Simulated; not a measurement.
Nudged elastic band of SiH5F (part 2 of 2)

The same run, continued: SiH5F; RHF/def2-SVPD. The run did not end well. One setting was made poor on purpose. It belongs to a series of runs on one base structure; here: band between the two ends.

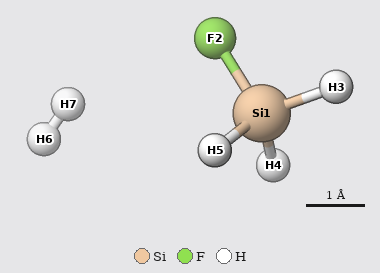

Fig. 1: The structure as given in the input (ball-and-stick view, seen at a tilt; atoms are numbered from 1 in the order of the input).

```
Unfinished report: {"positions_ang":[[-0.7831343740187157,-0.4693194988696715,-0.0011201709540507887],[0.9547470719719771,1.0162423265721339,1.0504207694610617],[0.01839172061510332,-1.0186170307238973,1.1485231811925998],[-1.278984186874344,0.8175447402663255,0.6798999104423701],[0.16172416272124376,-0.06311035552739007,-1.14490064915648],[-2.0476868699373063,-1.2870264182195756,-0.3821064358971824],[0.0406424755220397,1.0042862365020764,1.160781394911682]],"unchecked":["starts","cluster_reference","orbital_swaps","neighbouring_geometries","increment"],"mean_field":{"relativity":"none","state":{"energy":{"ev":-10641.47485593315,"hartree":-391.0669879048191},"converged":true,"gradient_ev":0.000012922120334049948,"stability":{"kind":"minimum","curvature_ev":57.971802290555615},"curvature_floor_ev":0.00030000000000000003,"spin_squared":1.0658141036401503e-14},"others":[],"fillings":{"estimated":0,"unestimated":0,"tried":0,"untried":0,"excluded_magnetic_sites":0},"n_dropped_functions":0,"n_trapped_functions":0,"passes":{"evaluations":2,"products":12},"factors":{"origin":"Cholesky decomposition","count":869,"bound_ev":0.001089024816335817},"gradient_stop_ev":0.00009,"reference_kind":"stationary","symmetry":{"irreps":["A"],"axes":[[0.9455520991417175,0.1488183808122647,0.28945520783207107],[-0.2026506416796081,-0.4267251613611785,0.8813843395977259],[0.2546840105611948,-0.8920530960619395,-0.3733327317163247]],"occupied":[{"A":14},{"A":14}]},"held":{"pivots":869,"left_out":2,"joined":0},"density_repulsion":{"missed_ev":7.259033948399858e-6,"excess_ev":0.0,"most_excess_ev":0.0000756,"are_drawn_again":false,"n_first_factors":869,"energy_change_ev":0.0,"n_dropped_ends":0}},"factors":{"origin":"Cholesky decomposition","count":869,"bound_ev":0.001089024816335817},"n_frozen":0,"n_occupied":[14,14],"n_virtual":[73,73],"reference":{"ev":-10641.47485593315,"hartree":-391.0669879048191},"total":{"ev":-10641.47485593315,"hartree":-391.0669879048191},"forces_ev_per_angstrom":[[-0.4832495361646109,-0.35749616130281553,-0.23101650353935385],[0.3495801539325337,0.8389462175757301,0.5361871157557377],[-0.6480383629669817,-0.7014012764996671,-0.7601338249658879],[-0.47871226288203256,-0.6161557350429342,-0.7104821237975787],[-1.0391283118929113,-0.5546434771359677,0.6200426570164832],[1.1754257338470337,0.6179194010241214,0.17554308562472426],[1.1241225861283415,0.7728310313790812,0.3698595939038388]],"charge_distribution":{"dipole_moment_e_ang":[-0.3598055939834708,-0.13627175879327985,-0.08738989097564069],"mulliken_charges_e":[0.22434807879346685,-0.4140121864188657,-0.0040930938151722,-0.10709582417378849,-0.0026835482105400654,-0.0840721441100234,0.3876087179349289],"lowdin_charges_e":[0.9508850140271061,0.2313858081625053,-0.150921201887112,-0.12690183767268293,-0.12095960548646278,-0.1471138673251018,-0.6363743098183148]},"n_threads":1,"memory_gib":1.7045454550534487,"seconds":{"hamiltonian":0.867698662,"orbitals":0.0,"second_order":0.0,"solver_start":0.0,"cycles":0.0,"cycle":0.0,"perturbative":0.0,"full_ci_increment":0.0,"forces":0.0}}
this run last wrote the band of iteration 60 to [file]
Error: NEB band did not converge after 60 iterations: max|band force component| = 8.86e-2 eV/Å (threshold 3.0e-2); raise `neb.max_iterations` in a new run, which can start from the last band evaluated (`neb.initial_path`, with `crystal.atoms` and `neb.final_atoms` set to its first and last images), add images, or start from endpoints closer to local minima. Where this run's directory can be resumed (`checkpoint.write`), a resume goes on for up to `neb.max_iterations` more; to start a new run from the last band, take its images' positions from the `neb_iteration` event of iteration 60 (`data.images[].positions_ang`), in the event stream of the run that computed that iteration (not this run's, if it was resumed behind it). With `checkpoint.write`, `steps/00-neb/state/checkpoint.json` in the run directory holds the last saved band, under `neb.evaluated.images[].positions_ang` (a band under a hybrid functional on support functions is neither saved nor resumed: `neb.initial_path` says where its path is): check the last entry of `neb.iterations` there, which is earlier than 60 if that iteration was not saved or its write failed. If the band's step has no `state` directory and holds `state.next`, a write was cut short, and the file is under `state.next` instead (behind a loss of power it can be under `state.prev`)
this run wrote the band of iteration 60 to [file] as well, whether or not its events were kept: a new run's `neb.initial_path` can list its `images[].positions_ang`
a run's events are kept only if it was started with --events-out <file>, and are in that file
```

### The last band as extended XYZ (Å, eV, eV/Å)
```
7
Properties=species:S:1:pos:R:3:forces:R:3 image=0 energy=-10643.23316
Si    0.5597    0.0000   -0.2368    0.0051   0.0000   0.0229
F     0.4380    0.0000    1.3824    0.0023   0.0000  -0.0261
H     1.9945    0.0000   -0.5794   -0.0078   0.0000   0.0043
H    -0.1057    1.2171   -0.7370    0.0001  -0.0045  -0.0011
H    -0.1057   -1.2171   -0.7370    0.0001   0.0045  -0.0011
H    -3.2017    0.0000    1.5631    0.0173   0.0000   0.0085
H    -2.5134    0.0000    1.8563   -0.0171   0.0000  -0.0074
7
Properties=species:S:1:pos:R:3:forces:R:3 image=1 energy=-10641.47486
Si   -0.7831   -0.4693   -0.0011   -0.4833  -0.3575  -0.2310
F     0.9547    1.0162    1.0504    0.3496   0.8389   0.5362
H     0.0184   -1.0186    1.1485   -0.6480  -0.7014  -0.7601
H    -1.2790    0.8175    0.6799   -0.4787  -0.6162  -0.7105
H     0.1617   -0.0631   -1.1449   -1.0391  -0.5546   0.6200
H    -2.0477   -1.2870   -0.3821    1.1754   0.6179   0.1755
H     0.0406    1.0043    1.1608    1.1241   0.7728   0.3699
7
Properties=species:S:1:pos:R:3:forces:R:3 image=2 energy=-10642.45992
Si    0.1578   -0.0007   -0.6679    0.0032   0.0003  -0.0014
F    -2.0469    0.0056    3.3058   -0.0065  -0.0011   0.0023
H     1.6030   -0.0031   -0.3492   -0.0041  -0.0002  -0.0002
H    -0.1923    1.2137   -1.4375   -0.0006  -0.0011   0.0025
H    -0.1956   -1.2125   -1.4403   -0.0004   0.0012   0.0028
H    -0.6126   -0.0011    0.6025    0.0007  -0.0007  -0.0043
H    -1.6477   -0.0020    2.4981    0.0078   0.0016  -0.0017
```

This output came from the following input.

### The input
```yaml
crystal:
  periodic: [false, false, false]
  atoms:
    - { symbol: Si, position_ang: [0.559695, 0.0, -0.236841] }
    - { symbol: F, position_ang: [0.437996, 0.0, 1.382426] }
    - { symbol: H, position_ang: [1.994473, 0.0, -0.579431] }
    - { symbol: H, position_ang: [-0.105673, 1.21709, -0.737026] }
    - { symbol: H, position_ang: [-0.105673, -1.21709, -0.737026] }
    - { symbol: H, position_ang: [-3.201702, 0.0, 1.563123] }
    - { symbol: H, position_ang: [-2.513416, 0.0, 1.856273] }
basis:
  gaussian: { orbitals: def2-SVPD }
hamiltonian:
  xc: hf
neb:
  order_check: false
  images: 1
  f_tol: 0.03
  max_iterations: 60
  climbing: false
  final_atoms:
    - { symbol: Si, position_ang: [0.15783284, -0.0007322, -0.66789593] }
    - { symbol: F, position_ang: [-2.04689564, 0.00558712, 3.30576482] }
    - { symbol: H, position_ang: [1.60300184, -0.00308268, -0.34916823] }
    - { symbol: H, position_ang: [-0.19225843, 1.21374737, -1.4375352] }
    - { symbol: H, position_ang: [-0.19564959, -1.21247715, -1.44033586] }
    - { symbol: H, position_ang: [-0.6126291, -0.00105427, 0.60254569] }
    - { symbol: H, position_ang: [-1.64770192, -0.00198819, 2.49812271] }
  initial_path:
    images:
      - { positions_ang: [[0.559695, 0.0, -0.236841], [0.437996, 0.0, 1.382426], [1.994473, 0.0, -0.579431], [-0.105673, 1.21709, -0.737026], [-0.105673, -1.21709, -0.737026], [-3.201702, 0.0, 1.563123], [-2.513416, 0.0, 1.856273]] }
      - { positions_ang: [[0.01595009, 0.0, 0.01952051], [-0.07265959, 0.0, 1.95749582], [1.41352042, 0.0, -0.40328661], [-0.64882497, 1.1914, -0.49758283], [-0.64882497, -1.1914, -0.49758283], [-1.67785648, 0.0, 0.49765475], [-1.3156045, 0.0, 1.43527919]] }
      - { positions_ang: [[0.15783284, -0.0007322, -0.66789593], [-2.04689564, 0.00558712, 3.30576482], [1.60300184, -0.00308268, -0.34916823], [-0.19225843, 1.21374737, -1.4375352], [-0.19564959, -1.21247715, -1.44033586], [-0.6126291, -0.00105427, 0.60254569], [-1.64770192, -0.00198819, 2.49812271]] }
```

Command:
```bash
dft run input.yaml --threads 1 --pin off --max-ram 2048MiB --backend cpu --events-out ev --progress --plain --runs-dir out
```

### What the run reported

```json
{"quantity": "outcome", "value": "not converged"}
{"quantity": "highest image above the start (band not converged)", "value": "1.758 eV"}
{"quantity": "highest image above the end", "value": "0.985 eV"}
{"quantity": "hardware", "value": "1 thread of Intel Xeon @ 2.60GHz (Ice Lake), 24 GiB of memory available, shared host"}
{"quantity": "wall time", "value": "57 s"}
{"quantity": "peak memory", "value": "0.16 GiB"}
```

### Diagnosis

The run did not converge: “NEB band did not converge after 60 iterations: max|band force component| = 8.86e-2 eV/Å (threshold 3.0e-2); raise `neb.max_iterations` in a new run, which can start from the last band evaluated (`neb.initial_path`, with `crystal.atoms` and `neb.final_atoms` set to its first and last images), add images, or start from endpoints closer to local minima …” Its last values aren't those of a finished run. A deliberately poor setting: few images.
